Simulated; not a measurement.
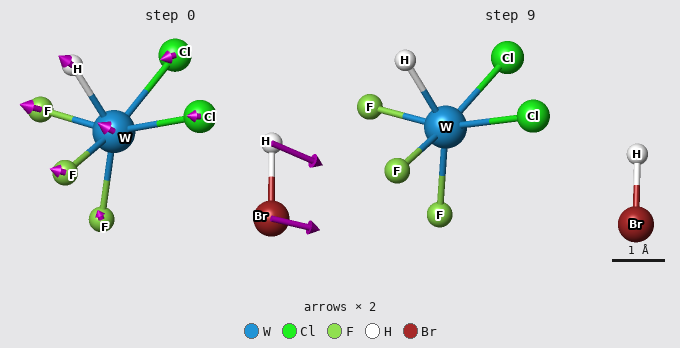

The structure of WH₂BrCl₂F₃ before (left) and after (right) a relaxation, at one scale. The purple arrows give the displacements, 2 times their true length.

A ball-and-stick model, seen from a free direction.

The run was meant to prepare an end point of a later path (reaction) calculation, from a guessed geometry; whether the relaxed structure still is that end point isn't judged here.

Computed with RKS PBE/def2-SVP. (no spin polarisation; force threshold 0.03 eV/Å; at most 50 steps)

**Describe what moved and what it gained.**

The largest move after the best rigid fit is that of an H atom, 0.62 Å. Largest moves by element: H 0.62 Å, Br 0.52 Å, F 0.24 Å, W 0.20 Å, Cl 0.17 Å. Among the contacts that change: Cl–W 2.368 → 2.295 Å, Br–H 1.506 → 1.438 Å, H–W 1.706 → 1.713 Å, F–W 1.886 → 1.890 Å. Bond angles that change, for instance: Cl–W–F 113.4° → 107.6°, F–W–H 143.8° → 148.7°, F–W–Cl 118.4° → 114.3°. After 8 accepted moves (9 points after the start) the energy has fallen by 13.3 kJ/mol. Largest force component: 0.97 eV/Å at the start, 0.029 eV/Å at the end. The line search rejected the trial step at point 3 of the run, counted from 0. The forces were under the threshold at step 6 (counted from 0), but the run went on from there. The run took 11 s on 4 threads of AMD EPYC 9R45 96-Core Processor (Zen 5), on a shared host, peak memory 0.26 GiB.

Limits of the set-up: the start holds two separate molecules, 2.6 Å apart at their closest, whose relative position is a soft coordinate and is computed without a dispersion correction.
